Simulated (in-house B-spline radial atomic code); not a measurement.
System: Po⁷⁴⁺ (Z = 84, 10 electrons), configuration [He] 2s1 2p6 4p1 (open shells shared over both j by 2j + 1). The calculation used an in-house B-spline radial code at this level: Dirac-Hartree-Fock, average of configuration, Fermi nucleus, basis-set limit.

Wanted: the electron density ρ(r) on a logarithmic scale.

The density falls from 2.0×10⁶ electrons/bohr³ at the inner end (r = 0.00024 bohr) to 0.001 at r = 0.674 bohr, a common measure of the size of an atom or ion. The highest occupied orbital, 4p3/2 (⟨r⟩ = 0.290 bohr, −5024 eV), is also the most diffuse and sets the fall-off far out: over the last part drawn ln ρ falls by 30 per bohr, against 2√(−2ε) = 38 for the pure exponential. The steps in the slope mark the shells; the radial density has its minima at 0.024 and 0.18 bohr.

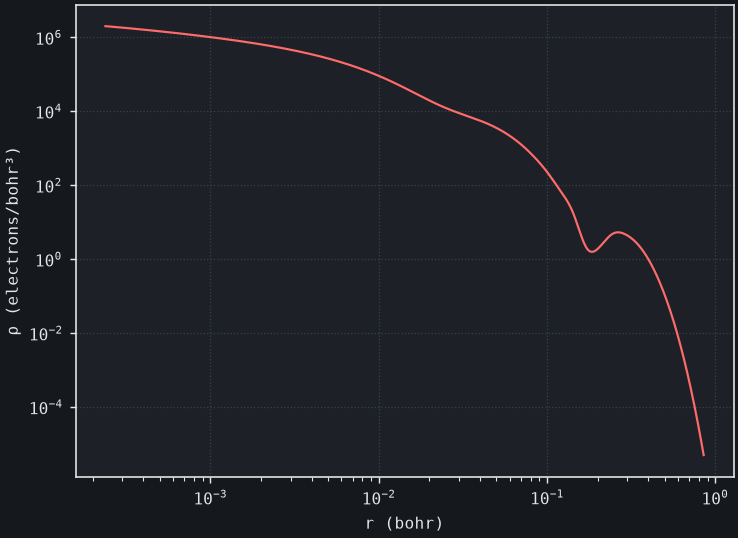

Run time: the run behind this took 0.29 s on one thread (processor not recorded).
